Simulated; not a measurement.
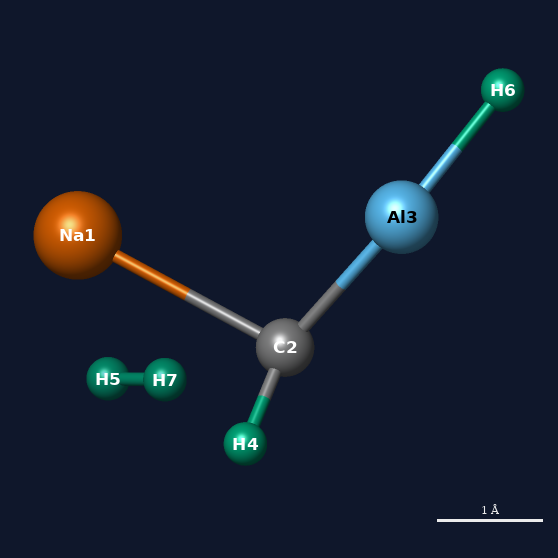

The computed structure is the end point of a PBE0-D4/def2-TZVP optimisation. No frequency run is at hand to confirm it as a minimum.

Estimate the angles Na1–C2–Al3, Na1–C2–H4, Al3–C2–H4, C2–Al3–H6.

```json
{"angle": "Na1–C2–Al3", "degrees": "105.8"}
{"angle": "Na1–C2–H4", "degrees": "99.5"}
{"angle": "Al3–C2–H4", "degrees": "134.0"}
{"angle": "C2–Al3–H6", "degrees": "150.6"}
```

Cost: the PBE0-D4/def2-TZVP run behind this (7 atoms in its input) needed 84 s on 2 threads of Intel Xeon Platinum 8488C. The host was shared, so the time is rough. The program was a development build.
